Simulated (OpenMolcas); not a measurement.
**A workflow on Si2H5OF (SMILES O[SiH](F)[SiH3])**

We compute the energy (HF/ANO-R0), then the energy (CASSCF(2,2)/ANO-R1), then an energy scan (CASPT2(2,2)/ANO-R1), then an energy scan (SC-NEVPT2(2,2)/ANO-R1), then an energy scan (MC-PDFT[tPBE](2,2)/ANO-R1) of Si2H5OF. 

Program for the calculation: OpenMolcas 26.06.

## 1. The system as given

Si2H5OF: 9 atoms, total charge 0, spin state singlet. As SMILES, `O[SiH](F)[SiH3]`. Geometry: relaxed at PBE0-D4/def2-TZVP. This is one conformer, not always the lowest.

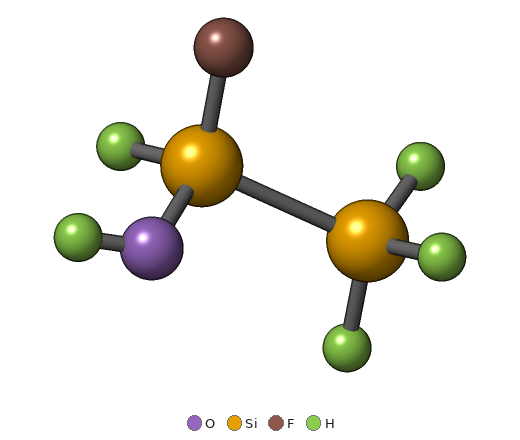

Viewed from a chosen angle; oxygen purple, silicon amber, fluorine brown, hydrogen green.

## 2. A single-point energy at HF/ANO-R0 (sfX2C) (run 1)

input.xyz reads:

```xyz
9

O     -0.392500    -0.610800     1.768100
Si    -0.831500    -0.160600     0.257700
F     -1.775600     1.133800     0.319400
Si     1.135000     0.371100    -0.891700
H     -1.050500    -1.005600     2.343000
H     -1.664600    -1.215400    -0.380600
H      0.798700     0.860600    -2.255200
H      1.981700    -0.845200    -1.013900
H      1.887800     1.425600    -0.163800
```

step1.input reads:

```
* FH5OSi2 Hartree-Fock
>>> EXPORT MOLCAS_PRINT=2
&GATEWAY
Coord=input.xyz
Basis=ANO-R0
Group=NoSym
&SEWARD
&SCF
PrOrbitals=0
&LOCALISATION
Occupied
Freeze
Pipek-Mezey
&LOCALISATION
FileOrb=$Project.LocOrb
Virtual
Pipek-Mezey
```

Launch:

```
$ export MOLCAS_MEM=1860
$ pymolcas step1.input > step1.log
```

The log of the run, shortened:

```text
--- Start Module: gateway ---
[...]
--- Stop Module: gateway /rc=_RC_ALL_IS_WELL_ ---
[...]
      Basis functions           33
[...]
       Convergence after  12 Iterations
[...]
::    Total SCF energy                               -755.6686420348
[...]
      Total spin, S                                     0.0000000000
[...]
      Total electronic charge=   50.000000
      Total            charge=   -0.000000
[...]
      Dipole Moment (debye):
      Origin of the operator (angstrom)=   -0.3079    0.1758    0.1576
                   X= -1.4302E+00               Y= -5.6109E-01               Z=  2.2541E+00           Total=  2.7279E+00
      Quadrupole Moment (debye*angstrom):
[...]
--- Start Module: localisation ---
[...]
--- Stop Module: localisation /rc=_RC_ALL_IS_WELL_ ---
--- Start Module: localisation ---
[...]
--- Stop Module: localisation /rc=_RC_ALL_IS_WELL_ ---
[...]
```

Wall time 4.8 s (1 thread of Intel Xeon Platinum 8259CL at 2.50GHz (Skylake/Cascade Lake), shared host); peak memory 0.38 GiB.

## 3. The energy at CASSCF(2,2)/ANO-R1 (sfX2C, RICD fitting) (run 2)

input.xyz is that of step 2.

step2.inp reads:

```
* FH5OSi2 CASSCF

&GATEWAY
 Coord=input.xyz
 Basis=ANO-R0
 Group=NoSym

&SEWARD

&RASSCF
 FileOrb=$CurrDir/step1.LocOrb
 Alter=2
 1 16 25
 1 26 31
 Spin=1
 Nactel=2 0 0
 Inactive=24
 Ras2=2
 OrbListing=Nothing
>>> COPY $Project.RunFile RUNFIL1
>>> COPY $Project.RasOrb INPORB

&GATEWAY
 Coord=input.xyz
 Basis=ANO-R1
 Group=NoSym
 RICD

&SEWARD
>>> COPY $Project.RunFile RUNFIL2

&EXPBAS

&RASSCF
 FileOrb=$Project.ExpOrb
 Spin=1
 Nactel=2 0 0
 Inactive=24
 Ras2=2
 OrbListing=Nothing
 OrbAppear=Compact
```

Launch:

```
$ export MOLCAS_MEM=1860
$ pymolcas step2.inp > step2.log
```

The log of the run, shortened:

```text
--- Start Module: gateway ---
[...]
      Basis functions           33
[...]
      Number of active orbitals                  2
[...]
      Spin quantum number                      0.0
[...]
      Active orbitals                            2
[...]
      Number of CSFs                             3
[...]
      Number of root(s) required                 1
[...]
      Convergence after 15 iterations
[...]
      printout of CI-coefficients larger than  0.05 for root  1
      energy=    -755.674985
      conf/sym  11     Coeff  Weight
             1  20   0.99637 0.99276
             3  02  -0.08510 0.00724
      Natural orbitals and occupation numbers for root  1
      sym 1:   1.985516   0.014484
      ************************************************************************************************************************
      *                                                    Final results                                                     *
[...]
::    RASSCF root number  1 Total energy:   -755.67498457
[...]
      Basis functions           89
[...]
      Convergence after 14 iterations
[...]
::    RASSCF root number  1 Total energy:   -756.62198817
[...]
      Total electronic charge=   50.000000
      Total            charge=   -0.000000
[...]
```

Wall time 16 s (1 thread of Intel Xeon Platinum 8259CL at 2.50GHz (Skylake/Cascade Lake), shared host); peak memory 0.38 GiB.

## 4. The energy along one coordinate at CASPT2(2,2)/ANO-R1 (sfX2C, RICD fitting, ipea shift 0.25 Eh, pt2 variant SS) (run 3)

step3.inp reads:

```
* FH5OSi2 CASPT2
>>> EXPORT MOLCAS_PRINT=2
>>> COPY $CurrDir/step2.RasOrb $Project.RasOrb
>>> ForEach K in (1, 2, 3, 4, 5, 6, 7, 8, 9)
&GATEWAY
Coord
$CurrDir/point$K.xyz
Basis
ANO-R1
Group
NoSym
RICD
&SEWARD
&RASSCF
FileOrb
$Project.RasOrb
Spin
1
Nactel
2 0 0
Inactive
24
Ras2
2
OrbListing
Nothing
OrbAppear
Compact
&CASPT2
Imaginary
0.2
Frozen
12
>>> EndDo
```

Launch:

```
$ export MOLCAS_MEM=1860
$ pymolcas step3.inp > step3.log
```

The log of the run:

```text
--- Start Module: gateway ---

                                              &GATEWAY

                       available to each process: 1.9 GB of memory, 1 thread

++    Symmetry information:
      ---------------------

                    Character Table for C1

                             E
                    a        1  x, y, xy, Rz, z, xz, Ry, yz, Rx, I
--

++    Basis set information:
      ----------------------

      Basis set label: O.ANO-R...3S2P1D.

      Electronic valence basis set:
      ------------------
      Associated Effective Charge   8.000000 au
      Associated Actual Charge      8.000000 au
      Nuclear Model: Finite nucleus - Gaussian distribution
        Gaussian exponent, Xi/bohr**(-2):  5.86314E+08

      Shell  nPrim  nBasis  Cartesian Spherical Contaminant
         s      13       3        X
         p       8       2        X
         d       4       1                 X

      Basis set label: SI.ANO-R...4S3P1D.

      Electronic valence basis set:
      ------------------
      Associated Effective Charge  14.000000 au
      Associated Actual Charge     14.000000 au
      Nuclear Model: Finite nucleus - Gaussian distribution
        Gaussian exponent, Xi/bohr**(-2):  4.34677E+08

      Shell  nPrim  nBasis  Cartesian Spherical Contaminant
         s      16       4        X
         p      11       3        X
         d       7       1                 X

      Basis set label: F.ANO-R...3S2P1D.

      Electronic valence basis set:
      ------------------
      Associated Effective Charge   9.000000 au
      Associated Actual Charge      9.000000 au
      Nuclear Model: Finite nucleus - Gaussian distribution
        Gaussian exponent, Xi/bohr**(-2):  5.35469E+08

      Shell  nPrim  nBasis  Cartesian Spherical Contaminant
         s      13       3        X
         p       8       2        X
         d       4       1                 X

      Basis set label: SI.ANO-R...4S3P1D.

      Electronic valence basis set:
      ------------------
      Associated Effective Charge  14.000000 au
      Associated Actual Charge     14.000000 au
      Nuclear Model: Finite nucleus - Gaussian distribution
        Gaussian exponent, Xi/bohr**(-2):  4.34677E+08

      Shell  nPrim  nBasis  Cartesian Spherical Contaminant
         s      16       4        X
         p      11       3        X
         d       7       1                 X

      Basis set label: H.ANO-R...2S1P.

      Electronic valence basis set:
      ------------------
      Associated Effective Charge   1.000000 au
      Associated Actual Charge      1.000000 au
      Nuclear Model: Finite nucleus - Gaussian distribution
        Gaussian exponent, Xi/bohr**(-2):  2.12482E+09

      Shell  nPrim  nBasis  Cartesian Spherical Contaminant
         s       7       2        X
         p       4       1        X
--

++    Molecular structure info:
      -------------------------

                    ************************************************
                    **** Cartesian Coordinates / bohr, angstrom ****
                    ************************************************

     Center  Label                x              y              z                     x              y              z
        1      O1              -0.899343      -1.353817       3.220456             -0.475912      -0.716409       1.704192
        2      SI2             -1.728933      -0.503062       0.366214             -0.914912      -0.266209       0.193792
        3      F3              -3.513024       1.942999       0.482810             -1.859012       1.028191       0.255492
[... 5 lines of this table left out ...]
        9      H9               3.409799       2.494421      -0.430306              1.804388       1.319991      -0.227708

                    ***************************************
                    *    InterNuclear Distances / bohr    *
                    ***************************************

               1 O1            2 SI2           3 F3            4 SI4           5 H5            6 H6
    1 O1       0.000000
    2 SI2      3.091715        0.000000
    3 F3       5.019465        3.029817        0.000000
    4 SI4      6.085951        4.420080        6.129261        0.000000
[... 4 lines of this table left out ...]
    9 H9       6.834158        6.002160        7.004521        2.808337        8.624356        8.124825

               7 H7            8 H8            9 H9
    7 H7       0.000000
    8 H8       4.570664        0.000000
    9 H9       4.582076        4.585466        0.000000

                    *******************************************
                    *    InterNuclear Distances / angstrom    *
                    *******************************************

               1 O1            2 SI2           3 F3            4 SI4           5 H5            6 H6
    1 O1       0.000000
    2 SI2      1.636065        0.000000
    3 F3       2.656186        1.603310        0.000000
    4 SI4      3.220547        2.339006        3.243465        0.000000
[... 4 lines of this table left out ...]
    9 H9       3.616480        3.176206        3.706633        1.486108        4.563813        4.299472

               7 H7            8 H8            9 H9
    7 H7       0.000000
    8 H8       2.418691        0.000000
    9 H9       2.424730        2.426524        0.000000

[... 146 lines left out ...]
      Convergence after 12 iterations
[... 12 lines left out ...]
      conf/sym  11     Coeff  Weight
[... 14 lines left out ...]
      RASSCF energy for state  1                   -756.61221650
[... 42 lines left out ...]
      Dipole Moment (debye):
[... 110 lines left out ...]
      Imaginary shift                            0.20
[... 51 lines left out ...]
      Total energy:            -757.1796621562
[... 303 lines left out ...]
                                         RASSCF iterations: Energy and convergence statistics
[... 21 lines left out ...]
      energy=    -756.621988
[... 11 lines left out ...]
++    Final optimization conditions:
[... 17 lines left out ...]
      Von Neumann Entropy (Root   1) =  0.07310
[... 97 lines left out ...]
 ###    WARNING: User changed nr of frozen orbitals.                         ###
[... 88 lines left out ...]
      Reference energy:        -756.6219882522
[... 238 lines left out ...]
      Nuclear repulsion energy =  227.12761038
[... 89 lines left out ...]
      printout of CI-coefficients larger than  0.05 for root  1
[... 9 lines left out ...]
      *                                                    Final results                                                     *
[... 19 lines left out ...]
::    RASSCF root number  1 Total energy:   -756.61669938
[... 86 lines left out ...]
      Spin density orbitals for root   1 are written to the SPDORB.1 file
[... 98 lines left out ...]
  FINAL CASPT2 RESULT:
[... 27 lines left out ...]
::    CASPT2 Root  1     Total energy:   -757.18279717
[... 300 lines left out ...]
      Note: transformation to natural orbitals
[... 8 lines left out ...]
      Natural orbitals and occupation numbers for root  1
[... 20 lines left out ...]
      Final state energy(ies):
[... 87 lines left out ...]
      Natural orbitals for root   1 are written to the RASORB.1 file
[... 72 lines left out ...]
 Compute H0 matrices for state    1
[... 34 lines left out ...]
      Reference weight:           0.85533
[... 312 lines left out ...]
      Convergence after  9 iterations
[... 12 lines left out ...]
      conf/sym  11     Coeff  Weight
[... 14 lines left out ...]
      RASSCF energy for state  1                   -756.56332379
[... 42 lines left out ...]
      Dipole Moment (debye):
[... 109 lines left out ...]
      Imaginary shift                            0.20
[... 49 lines left out ...]
      Total energy:            -757.1280388193
[... 304 lines left out ...]
                                         RASSCF iterations: Energy and convergence statistics
[... 21 lines left out ...]
      energy=    -756.528019
[... 11 lines left out ...]
++    Final optimization conditions:
[... 17 lines left out ...]
      Von Neumann Entropy (Root   1) =  0.43569
[... 96 lines left out ...]
 ###    WARNING: User changed nr of frozen orbitals.                         ###
[... 87 lines left out ...]
      Reference energy:        -756.5280186061
[... 239 lines left out ...]
      Nuclear repulsion energy =  223.36565292
[... 89 lines left out ...]
      printout of CI-coefficients larger than  0.05 for root  1
[... 9 lines left out ...]
      *                                                    Final results                                                     *
[... 19 lines left out ...]
::    RASSCF root number  1 Total energy:   -756.50069001
[... 90 lines left out ...]
      Spin density orbitals for root   1 are written to the SPDORB.1 file
[... 96 lines left out ...]
  FINAL CASPT2 RESULT:
[... 27 lines left out ...]
::    CASPT2 Root  1     Total energy:   -757.06302730
[... 300 lines left out ...]
      Note: transformation to natural orbitals
[... 8 lines left out ...]
      Natural orbitals and occupation numbers for root  1
[... 20 lines left out ...]
      Final state energy(ies):
[... 93 lines left out ...]
      Natural orbitals for root   1 are written to the RASORB.1 file
[... 72 lines left out ...]
 Compute H0 matrices for state    1
[... 32 lines left out ...]
      Reference weight:           0.85536
[... 312 lines left out ...]
      Convergence after  9 iterations
[... 12 lines left out ...]
      conf/sym  11     Coeff  Weight
[... 14 lines left out ...]
      RASSCF energy for state  1                   -756.48029879
[... 42 lines left out ...]
      Dipole Moment (debye):
[... 40 lines left out ...]
      NBO located      0.999 non-bonded electrons on atom O1
      NBO located      0.903 non-bonded electrons on atom SI2
      NBO located      0.996 non-bonded electrons on atom SI2
      NBO located      1.000 non-bonded electrons on atom SI2
      NBO located      0.999 non-bonded electrons on atom SI2
      NBO located      0.998 non-bonded electrons on atom SI2
      NBO located      0.998 non-bonded electrons on atom SI2
      NBO located      1.000 non-bonded electrons on atom F3
      NBO located      1.004 non-bonded electrons on atom F3
      NBO located      0.975 non-bonded electrons on atom SI4
      NBO located      1.000 non-bonded electrons on atom SI4
      NBO located      0.999 non-bonded electrons on atom SI4
      NBO located      0.992 non-bonded electrons on atom SI4
      NBO located      0.992 non-bonded electrons on atom SI4
      The remaining    9.023 electrons are to be considered as diffuse
--

--

      Average orbitals are written to the RASORB file
      Natural orbitals for root   1 are written to the RASORB.1 file
      Spin density orbitals for root   1 are written to the SPDORB.1 file

--- Stop Module: rasscf /rc=_RC_ALL_IS_WELL_ ---
--- Module rasscf spent 3 seconds ---

--- Start Module: caspt2 ---

                                              &CASPT2

                       available to each process: 1.9 GB of memory, 1 thread

 ###############################################################################
 ###    WARNING: User changed nr of frozen orbitals.                         ###
 ###############################################################################

++    Wave function specifications:
      -----------------------------

      Number of closed shell electrons          24
      Number of electrons in active shells       2
      Max number of holes in RAS1 space          0
      Max number of electrons in RAS3 space      0
      Number of inactive orbitals               12
      Number of active orbitals                  2
      Number of secondary orbitals              63
      Spin quantum number                      0.0
      State symmetry                             1
      Number of CSFs                             3
      Number of CASSCF root(s) available         1
      CASPT2 state passed to geometry opt.       1
      A file JOBMIX will be created
      This is a CASSCF or RASSCF reference function
--

++    Orbital specifications:
      -----------------------

      Symmetry species                           1
                                                 a
      Frozen orbitals                           12
      Inactive orbitals                         12
      Active orbitals                            2
      Secondary orbitals                        63
      Deleted orbitals                           0
      Number of basis functions                 89
--

++    CASPT2 specifications:
      ----------------------

      Type of calculation                        SS-CASPT2
      Fock operator                              state-specific
      IPEA shift                                 0.25
      Real shift                                 0.00
      Imaginary shift                            0.20
      The input orbitals will be transformed to quasi-canonical
--

--------------------------------------------------------------------------------
 Estimated memory requirements:
  POLY3 :                   250070
  RHS:                      588212
  SIGMA :                   564496
  PRPCTL:                        0
 Available workspace:    232485612

++ CASPT2 computation for group   1

********************************************************************************
 Multi-State initialization phase begins for group   1
--------------------------------------------------------------------------------
********************************************************************************
 Compute H0 matrices for state    1
--------------------------------------------------------------------------------
--------------------------------------------------------------------------------
 H0 matrices have been computed.

********************************************************************************
  CASPT2 EQUATION SOLUTION
--------------------------------------------------------------------------------

  Total nr of CASPT2 parameters:
   Before reduction:      414495
   After  reduction:      404814

 Variance of |WF0>:       2.3711407528

 The contributions to the second order correlation energy in atomic units.
-----------------------------------------------------------------------------------------------------------------------------
  IT.      VJTU        VJTI        ATVX        AIVX        VJAI        BVAT        BJAT        BJAI        TOTAL       RNORM
-----------------------------------------------------------------------------------------------------------------------------
   1     0.000000   -0.000025   -0.000000   -0.002527   -0.014209   -0.000064   -0.020066   -0.519682   -0.556573    0.000985
   2     0.000000   -0.000025   -0.000000   -0.002557   -0.014215   -0.000064   -0.020072   -0.519696   -0.556629    0.000125
   3     0.000000   -0.000025   -0.000000   -0.002558   -0.014214   -0.000064   -0.020070   -0.519693   -0.556623    0.000010
   4     0.000000   -0.000025   -0.000000   -0.002557   -0.014214   -0.000064   -0.020070   -0.519693   -0.556622    0.000001
-----------------------------------------------------------------------------------------------------------------------------

  FINAL CASPT2 RESULT:

      Reference energy:        -756.4802987860
      E2 (Non-variational):      -0.5566222681
      Shift correction:          -0.0026410525
      E2 (Variational):          -0.5592633206
      Total energy:            -757.0395621067
      Residual norm:              0.0000001660
      Reference weight:           0.85604

      Contributions to the CASPT2 correlation energy
      Active & Virtual Only:         -0.0000635669
      One Inactive Excited:          -0.0226276096
      Two Inactive Excited:          -0.5339310916

++ Denominators, etc.
--------------------------------------------------------------------------------------------------------------
 Report on small energy denominators, large coefficients, and large energy contributions.
CASE  SYMM ACTIVE-MIX  NON-ACTIVE INDICES          DENOMINATOR     RHS VALUE       COEFFICIENT     CONTRIBUTION
BJAIP    1  Se1.031 In1.024 Se1.031 In1.024         1.35228916      0.03850353     -0.02804127     -0.00107969
BJAIM    1  Se1.083 In1.018 Se1.083 In1.019         7.59154735     -0.19963419      0.02628176     -0.00524674
--

   (Skipping property calculation,
    use PROP keyword to activate)
--

  Total CASPT2 energies:
::    CASPT2 Root  1     Total energy:   -757.03956211

  A NEW JOBIPH FILE NAMED 'JOBMIX' IS PREPARED.
********************************************************************************
--- Stop Module: caspt2 /rc=_RC_ALL_IS_WELL_ ---
--- Module caspt2 spent 1 second ---

>>> END FOREACH

.##################.
.# Happy landing! #.
.##################.

    Timing: Wall=98.53 User=90.70 System=6.92
```

It took 99 s on 1 thread of Intel Xeon Platinum 8259CL at 2.50GHz (Skylake/Cascade Lake), shared host; peak memory 0.088 GiB.

The scan, from its lowest point:

```csv
H6–Si2 (Å),energy (kJ/mol)
1.339,23.6
1.488,0.0
1.637,15.4
1.860,70.8
2.158,159.1
2.530,254.4
2.976,329.8
3.571,375.4
4.464,391.4
```

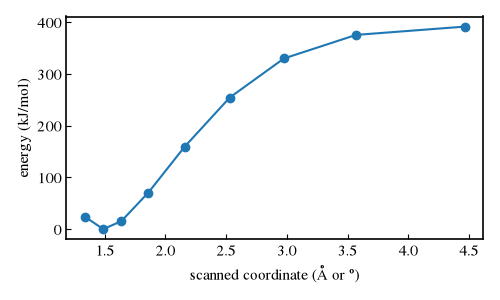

Energy along the scan.

(Part 1 of 3 ends here.)
